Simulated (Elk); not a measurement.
**Single-point calculation of Ni**

- system: Ni (8 atoms in the cell)
- method: DFT, PBE, all-electron APW+lo, core hole, Dirac cores, scalar-relativistic bands, spin-polarised (Elk 11.2.3 (patched build))

The structure was built on a prototype by a generator; it need not be a known phase. It belongs to a series of runs on one base structure; here: hole of 0.5 electron in 2p3/2 of atom 1 (Ni).

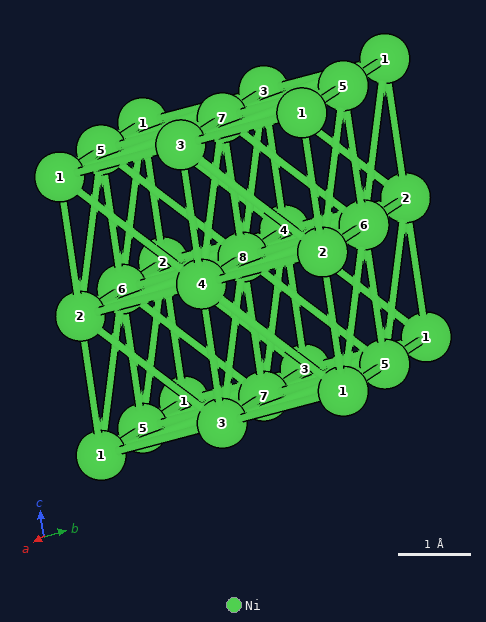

Figure 1. The structure as given in the input (ball-and-stick view of the cell of the calculation, seen slightly off an axis; atoms are numbered from 1 in the order of the input).

The input (elk.in)
```
tasks
  0

xctype
  20

rgkmax
  7.0

gmaxvr
  12.0

lmaxapw
  8

lmaxo
  6

lmaxi
  3

nrmtscf
  1.5

nempty
  12

epspot
  1e-06

epsengy
  1e-05

maxscl
  120

lradstp
  4

swidth
  0.003

reducebf
  0.5

spinpol
  .true.

sppath
  './'

avec
  0.00000000000 6.65070674675 6.65070674675
  6.65070674675 0.00000000000 6.65070674675
  6.65070674675 6.65070674675 0.00000000000

atoms
  2
  'Ni_h1.in'
  1
  0.000000000000 0.000000000000 0.000000000000   0.000 0.000 -0.500
  'Ni.in'
  7
  0.000000000000 0.000000000000 0.500000000000   0.000 0.000 -0.500
  0.000000000000 0.500000000000 0.000000000000   0.000 0.000 -0.500
  0.000000000000 0.500000000000 0.500000000000   0.000 0.000 -0.500
  0.500000000000 0.000000000000 0.000000000000   0.000 0.000 -0.500
  0.500000000000 0.000000000000 0.500000000000   0.000 0.000 -0.500
  0.500000000000 0.500000000000 0.000000000000   0.000 0.000 -0.500
  0.500000000000 0.500000000000 0.500000000000   0.000 0.000 -0.500

ngridk
  6 6 6
```

Run as:
```bash
OMP_NUM_THREADS=2 elk
```

Standard output
```
┌─────────────────────────────────┐
│ Elk code version 11.2.3 started │
└─────────────────────────────────┘

Info(readinput): the functional depends on the density's gradient
 twice the muffin-tin radial points are taken where nrmtscf is not given

┌──────────────────┐
│ Current task : 0 │
└──────────────────┘

Warning(gndstate): core states of species 1 leak from the muffin-tin :   0.6261982329E-03

Warning(gndstate): core states of species 2 leak from the muffin-tin :   0.6817003812E-03

┌──────────────────┐
│ Elk code stopped │
└──────────────────┘
```

INFO.OUT (set-up, first and last loops)
```
┌─────────────────────────┐
│ Elk code version 11.2.3 │
└─────────────────────────┘

All units are atomic (Hartree, Bohr, etc.)

┌─────────────────────────────────────────────────┐
│ Ground-state run starting from atomic densities │
└─────────────────────────────────────────────────┘

Lattice vectors :
   0.000000000       6.650706747       6.650706747
   6.650706747       0.000000000       6.650706747
   6.650706747       6.650706747       0.000000000

Reciprocal lattice vectors :
 -0.4723697455      0.4723697455      0.4723697455
  0.4723697455     -0.4723697455      0.4723697455
  0.4723697455      0.4723697455     -0.4723697455

Unit cell volume      :    588.3467946
Brillouin zone volume :   0.4216054472

Muffin-tin inner radius fraction :   0.1000000000E-01

Nuclei treated as point charges

Species : 1 (Ni_h1)
 parameters loaded from : Ni_h1.in
 name : nickel
 nuclear charge    :   -28.00000000
 electronic charge :    28.00000000
 atomic mass :    106991.5231
 muffin-tin radius :    2.230000000
 number of radial points in muffin-tin :    749
 inner part over the whole radius :   0.9861208080E-02
 number on inner part of muffin-tin    :    533
 approximate nuclear radius :   0.7325707712E-04
 number of mesh points to nuclear radius :    266
 atomic positions (lattice), magnetic fields (Cartesian) :
  1 :   0.00000000  0.00000000  0.00000000    0.00000000  0.00000000 -0.50000000

Species : 2 (Ni)
 parameters loaded from : Ni.in
 name : nickel
 nuclear charge    :   -28.00000000
 electronic charge :    28.00000000
 atomic mass :    106991.5231
 muffin-tin radius :    2.230000000
 number of radial points in muffin-tin :    749
 inner part over the whole radius :   0.9861208080E-02
 number on inner part of muffin-tin    :    533
 approximate nuclear radius :   0.7325707712E-04
 number of mesh points to nuclear radius :    266
 atomic positions (lattice), magnetic fields (Cartesian) :
  1 :   0.00000000  0.00000000  0.50000000    0.00000000  0.00000000 -0.50000000
  2 :   0.00000000  0.50000000  0.00000000    0.00000000  0.00000000 -0.50000000
  3 :   0.00000000  0.50000000  0.50000000    0.00000000  0.00000000 -0.50000000
  4 :   0.50000000  0.00000000  0.00000000    0.00000000  0.00000000 -0.50000000
  5 :   0.50000000  0.00000000  0.50000000    0.00000000  0.00000000 -0.50000000
  6 :   0.50000000  0.50000000  0.00000000    0.00000000  0.00000000 -0.50000000
  7 :   0.50000000  0.50000000  0.50000000    0.00000000  0.00000000 -0.50000000

Total number of atoms per unit cell :    8
Total muffin-tin volume :    371.6149570
 ratio of muffin-tin to unit cell volume :   0.6316257018

Spin treatment :
 spin-polarised
 global magnetic field (Cartesian) :    0.000000000       0.000000000       0.000000000
 collinear magnetisation in z-direction

Number of Bravais lattice symmetries :   48
Number of crystal symmetries         :   48
Crystal has inversion symmetry
Real symmetric eigensolver will be used

k-point grid :      6     6     6
k-point offset :    0.000000000       0.000000000       0.000000000
k-point set is reduced with full crystal symmetry group
Total number of k-points :       16

Muffin-tin radius times maximum |G+k| :    7.000000000
 using average radius
Maximum |G+k| for APW functions       :    3.139013453
Maximum (1/2)|G+k|²                   :    4.926702729
Maximum |G| for potential and density :    12.00000000
Constant for pseudocharge density :    7
 order of it for each species :   14  14
 order of it for pair densities of each species (exact exchange by exxq0 0: 14) :   10  10
Radial integration step length :    4

G-vector grid sizes :     36    36    36
Number of G-vectors :    17153

Maximum angular momentum used for
 APW functions            :    8
 outer part of muffin-tin :    6
 inner part of muffin-tin :    3

Total nuclear charge    :   -224.0000000
Total core charge       :    95.50000000
Total valence charge    :    128.5000000
Total excess charge     :    0.000000000
Total electronic charge :    224.0000000

Effective Wigner radius, rₛ :   0.8559181872

Number of empty states         :     96
Total number of valence states :    322
Total number of core states    :     96

Third-order local-orbitals added for an l without core states : T
Total number of local-orbitals :    176

Exchange-correlation functional :     20     0     0
 Perdew-Burke-Ernzerhof, Phys. Rev. Lett. 77, 3865 (1996)
 gradient requirement :    1
 generalised gradient approximation (GGA)

Smearing type :    3
 Fermi-Dirac
Smearing width :   0.3000000000E-02
Effective electronic temperature (K) :    947.3250744

Mixing type :    3
 Broyden mixing, J. Phys. A: Math. Gen. 17, L317 (1984)

Kohn-Sham potential initialised from atomic data

┌──────────────────────────────┐
│ Self-consistent loop started │
└──────────────────────────────┘

┌─────────────────┐
│ Loop number : 1 │
└─────────────────┘

Energies :
 Fermi                       :     0.21782831229219
 sum of occupied eigenvalues :     -7003.9913911983
 electron kinetic            :      12336.322338774
 core electron kinetic       :      11065.534350042
 Coulomb                     :     -23981.395591513
 Coulomb potential           :     -18672.122703448
 nuclear-nuclear             :     -2161.8946688458
 electron-nuclear            :     -25050.667375603
 Hartree                     :      3231.1664529359
 Madelung                    :     -14645.334239789
 xc potential                :     -667.55145042817
 xc effective B-field        :    -0.28967741269640
 external B-field            :      0.0000000000000
 exchange                    :     -496.41449018610
 correlation                 :     -10.725636252400
 electron entropic           :    -0.89588131926202E-02
 total energy                :     -12152.222337991
 (external B-field energy excluded from total)

Charges :
 core                        :    95.50000000
 valence                     :    128.5000000
 interstitial                :    8.919152735
 muffin-tins (core leakage)
  species : 1 (Ni_h1)
   atom 1                    :    27.03131671     (  0.6229720071E-03)
  species : 2 (Ni)
   atom 1                    :    26.86702835     (  0.6880302421E-03)
   atom 2                    :    26.86702835     (  0.6880302421E-03)
   atom 3                    :    26.86702835     (  0.6880302421E-03)
   atom 4                    :    26.86702835     (  0.6880302421E-03)
   atom 5                    :    26.86702835     (  0.6880302421E-03)
   atom 6                    :    26.86702835     (  0.6880302421E-03)
   atom 7                    :    26.84736046     (  0.6882231898E-03)
 total in muffin-tins        :    215.0808473
 total calculated charge     :    223.9927130
 total charge                :    224.0000000
 error                       :   0.7287031005E-02

Moments :
 interstitial                :  -0.5428267426
 muffin-tins
  species : 1 (Ni_h1)
   atom 1                    :   0.7556363777
  species : 2 (Ni)
   atom 1                    :    1.251005059
   atom 2                    :    1.251005059
   atom 3                    :    1.251005059
   atom 4                    :    1.251005059
   atom 5                    :    1.251005059
   atom 6                    :    1.251005059
   atom 7                    :    1.279302702
 total in muffin-tins        :    9.540969432
 total moment                :    8.998142689

┌─────────────────┐
│ Loop number : 2 │
└─────────────────┘

Energies :
 Fermi                       :     0.21815350407257
 sum of occupied eigenvalues :     -7003.8986999451
 electron kinetic            :      12323.993768326
 core electron kinetic       :      11059.066865399
 Coulomb                     :     -23981.793149592
 Coulomb potential           :     -18671.882112120
 nuclear-nuclear             :     -2161.8946688458
 electron-nuclear            :     -25051.708857523
 Hartree                     :      3231.8103767772
 Madelung                    :     -14645.852093532
 xc potential                :     -655.63152424812
 xc effective B-field        :    -0.28774456556353
 external B-field            :      0.0000000000000
 exchange                    :     -496.45264218614
 correlation                 :     -10.725678684161
 electron entropic           :    -0.89416941051894E-02
 total energy                :     -12164.986643830
 (external B-field energy excluded from total)

Charges :
 core                        :    95.50000000
 valence                     :    128.5000000
 interstitial                :    8.904019731
 muffin-tins (core leakage)
  species : 1 (Ni_h1)
   atom 1                    :    27.01915098     (  0.6230295178E-03)
  species : 2 (Ni)
   atom 1                    :    26.87003800     (  0.6874861821E-03)
   atom 2                    :    26.87003800     (  0.6874861821E-03)
   atom 3                    :    26.87003800     (  0.6874861821E-03)
   atom 4                    :    26.87003800     (  0.6874861821E-03)
   atom 5                    :    26.87003800     (  0.6874861821E-03)
   atom 6                    :    26.87003800     (  0.6874861821E-03)
   atom 7                    :    26.85660131     (  0.6875670578E-03)
 total in muffin-tins        :    215.0959803
 total calculated charge     :    223.9927172
 total charge                :    224.0000000
 error                       :   0.7282816801E-02

Moments :
 interstitial                :  -0.5428578598
 muffin-tins
  species : 1 (Ni_h1)
   atom 1                    :   0.7620256189
  species : 2 (Ni)
   atom 1                    :    1.246333491
   atom 2                    :    1.246333491
   atom 3                    :    1.246333491
   atom 4                    :    1.246333491
   atom 5                    :    1.246333491
   atom 6                    :    1.246333491
   atom 7                    :    1.269388893
 total in muffin-tins        :    9.509415461
 total moment                :    8.966557601

RMS change in Kohn-Sham potential (target) :    3.959827687     (  0.1000000000E-05)
Absolute change in total energy (target)   :    12.76430584     (  0.1000000000E-04)

[... loops left out ...]

┌──────────────────┐
│ Loop number : 33 │
└──────────────────┘

Energies :
 Fermi                       :     0.29126884450963
 sum of occupied eigenvalues :     -6978.7705167132
 electron kinetic            :      12345.423390630
 core electron kinetic       :      11065.615914122
 Coulomb                     :     -23988.610146631
 Coulomb potential           :     -18664.293789631
 nuclear-nuclear             :     -2161.8946688458
 electron-nuclear            :     -25073.570695056
 Hartree                     :      3246.8552172711
 Madelung                    :     -14656.463251815
 xc potential                :     -659.82768176760
 xc effective B-field        :    -0.72429276393007E-01
 external B-field            :      0.0000000000000
 exchange                    :     -497.24091446911
 correlation                 :     -10.728033080958
 electron entropic           :    -0.11013395831167E-01
 total energy                :     -12151.166716947
 (external B-field energy excluded from total)

Charges :
 core                        :    95.50000000
 valence                     :    128.5000000
 interstitial                :    8.376834240
 muffin-tins (core leakage)
  species : 1 (Ni_h1)
   atom 1                    :    26.99913647     (  0.6261982699E-03)
  species : 2 (Ni)
   atom 1                    :    26.94631675     (  0.6817002571E-03)
   atom 2                    :    26.94631675     (  0.6817002571E-03)
   atom 3                    :    26.94631675     (  0.6817002571E-03)
   atom 4                    :    26.94631675     (  0.6817002571E-03)
   atom 5                    :    26.94631675     (  0.6817002571E-03)
   atom 6                    :    26.94631675     (  0.6817002571E-03)
   atom 7                    :    26.94612878     (  0.6804166508E-03)
 total in muffin-tins        :    215.6231658
 total calculated charge     :    223.9928221
 total charge                :    224.0000000
 error                       :   0.7177924230E-02

Moments :
 interstitial                :   0.2262553770
 muffin-tins
  species : 1 (Ni_h1)
   atom 1                    :  -0.2225785885
  species : 2 (Ni)
   atom 1                    :  -0.6446294168
   atom 2                    :  -0.6446294168
   atom 3                    :  -0.6446294168
   atom 4                    :  -0.6446294168
   atom 5                    :  -0.6446294168
   atom 6                    :  -0.6446294168
   atom 7                    :  -0.6647385678
 total in muffin-tins        :   -4.755093657
 total moment                :   -4.528838280

RMS change in Kohn-Sham potential (target) :   0.9544404755E-06 (  0.1000000000E-05)
Absolute change in total energy (target)   :   0.2184426194E-05 (  0.1000000000E-04)

Convergence targets achieved

┌──────────────────┐
│ Loop number : 34 │
└──────────────────┘

Energies :
 Fermi                       :     0.29126824007752
 sum of occupied eigenvalues :     -6978.7704915249
 electron kinetic            :      12345.423347013
 core electron kinetic       :      11065.615905871
 Coulomb                     :     -23988.610132108
 Coulomb potential           :     -18664.293761901
 nuclear-nuclear             :     -2161.8946688458
 electron-nuclear            :     -25073.570701806
 Hartree                     :      3246.8552385439
 Madelung                    :     -14656.463251157
 xc potential                :     -659.82765345084
 xc effective B-field        :    -0.72422747016302E-01
 external B-field            :      0.0000000000000
 exchange                    :     -497.24091205462
 correlation                 :     -10.728033307356
 electron entropic           :    -0.11013608629287E-01
 total energy                :     -12151.166744065
 (external B-field energy excluded from total)

Charges :
 core                        :    95.50000000
 valence                     :    128.5000000
 interstitial                :    8.376831540
 muffin-tins (core leakage)
  species : 1 (Ni_h1)
   atom 1                    :    26.99913739     (  0.6261982329E-03)
  species : 2 (Ni)
   atom 1                    :    26.94631731     (  0.6817003812E-03)
   atom 2                    :    26.94631731     (  0.6817003812E-03)
   atom 3                    :    26.94631731     (  0.6817003812E-03)
   atom 4                    :    26.94631731     (  0.6817003812E-03)
   atom 5                    :    26.94631731     (  0.6817003812E-03)
   atom 6                    :    26.94631731     (  0.6817003812E-03)
   atom 7                    :    26.94612719     (  0.6804170538E-03)
 total in muffin-tins        :    215.6231685
 total calculated charge     :    223.9928221
 total charge                :    224.0000000
 error                       :   0.7177922691E-02

Moments :
 interstitial                :   0.2262462631
 muffin-tins
  species : 1 (Ni_h1)
   atom 1                    :  -0.2225769797
  species : 2 (Ni)
   atom 1                    :  -0.6446027025
   atom 2                    :  -0.6446027025
   atom 3                    :  -0.6446027025
   atom 4                    :  -0.6446027025
   atom 5                    :  -0.6446027025
   atom 6                    :  -0.6446027025
   atom 7                    :  -0.6646837019
 total in muffin-tins        :   -4.754876897
 total moment                :   -4.528630634

┌──────────────────────────────┐
│ Self-consistent loop stopped │
└──────────────────────────────┘

Warning : core states of species 1 leak from the muffin-tin :   0.6261982329E-03

Warning : core states of species 2 leak from the muffin-tin :   0.6817003812E-03

Wrote STATE.OUT
```

File EVALCORE.OUT
```
Species :    1 (Ni_h1), atom :    1
 n =  1, l =  0, k =  1 :   -302.5021141
 n =  2, l =  0, k =  1 :   -36.13080884
 n =  2, l =  1, k =  1 :   -31.64763556
 n =  2, l =  1, k =  2 :   -30.99368030
 n =  3, l =  0, k =  1 :   -3.537789347

Species :    2 (Ni), atom :    1
 n =  1, l =  0, k =  1 :   -301.1471672
 n =  2, l =  0, k =  1 :   -35.48843831
 n =  2, l =  1, k =  1 :   -30.88076241
 n =  2, l =  1, k =  2 :   -30.23816800
 n =  3, l =  0, k =  1 :   -3.499891328

Species :    2 (Ni), atom :    2
 n =  1, l =  0, k =  1 :   -301.1471672
 n =  2, l =  0, k =  1 :   -35.48843831
 n =  2, l =  1, k =  1 :   -30.88076241
 n =  2, l =  1, k =  2 :   -30.23816800
 n =  3, l =  0, k =  1 :   -3.499891328

Species :    2 (Ni), atom :    3
 n =  1, l =  0, k =  1 :   -301.1471672
 n =  2, l =  0, k =  1 :   -35.48843831
 n =  2, l =  1, k =  1 :   -30.88076241
 n =  2, l =  1, k =  2 :   -30.23816800
 n =  3, l =  0, k =  1 :   -3.499891328

Species :    2 (Ni), atom :    4
 n =  1, l =  0, k =  1 :   -301.1471672
 n =  2, l =  0, k =  1 :   -35.48843831
 n =  2, l =  1, k =  1 :   -30.88076241
 n =  2, l =  1, k =  2 :   -30.23816800
 n =  3, l =  0, k =  1 :   -3.499891328

Species :    2 (Ni), atom :    5
 n =  1, l =  0, k =  1 :   -301.1471672
 n =  2, l =  0, k =  1 :   -35.48843831
 n =  2, l =  1, k =  1 :   -30.88076241
 n =  2, l =  1, k =  2 :   -30.23816800
 n =  3, l =  0, k =  1 :   -3.499891328

Species :    2 (Ni), atom :    6
 n =  1, l =  0, k =  1 :   -301.1471672
 n =  2, l =  0, k =  1 :   -35.48843831
 n =  2, l =  1, k =  1 :   -30.88076241
 n =  2, l =  1, k =  2 :   -30.23816800
 n =  3, l =  0, k =  1 :   -3.499891328

Species :    2 (Ni), atom :    7
 n =  1, l =  0, k =  1 :   -301.1495305
 n =  2, l =  0, k =  1 :   -35.49124611
 n =  2, l =  1, k =  1 :   -30.88352443
 n =  2, l =  1, k =  2 :   -30.24093444
 n =  3, l =  0, k =  1 :   -3.502244924
```

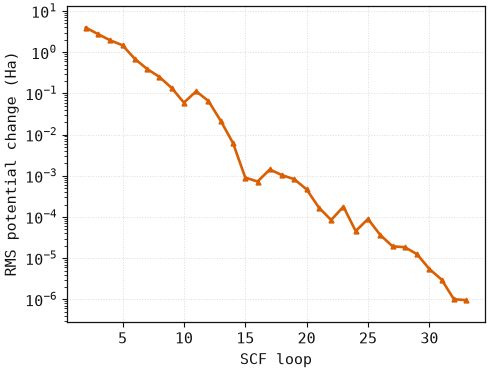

Figure 2. Convergence of the self-consistent field: RMS potential change against the SCF loop. The residual comes down, with one marked jump up, by a factor of about 2, at step 23.

Summary

- outcome: converged
- space group (tolerance 0.01 Å): Fm-3m (225)
- total energy: −12151.166744 hartree
- Fermi energy: 0.291268 hartree
- hardware: 2 threads of Arm Neoverse N1, 24 GiB of memory available, shared host
- wall time: 8.1 min (CPU time 16 min)
- peak memory: 0.2 GiB

The electronic state found may not be the lowest one. Warnings of the run: core states of species 1 leak from the muffin-tin; core states of species 2 leak from the muffin-tin.
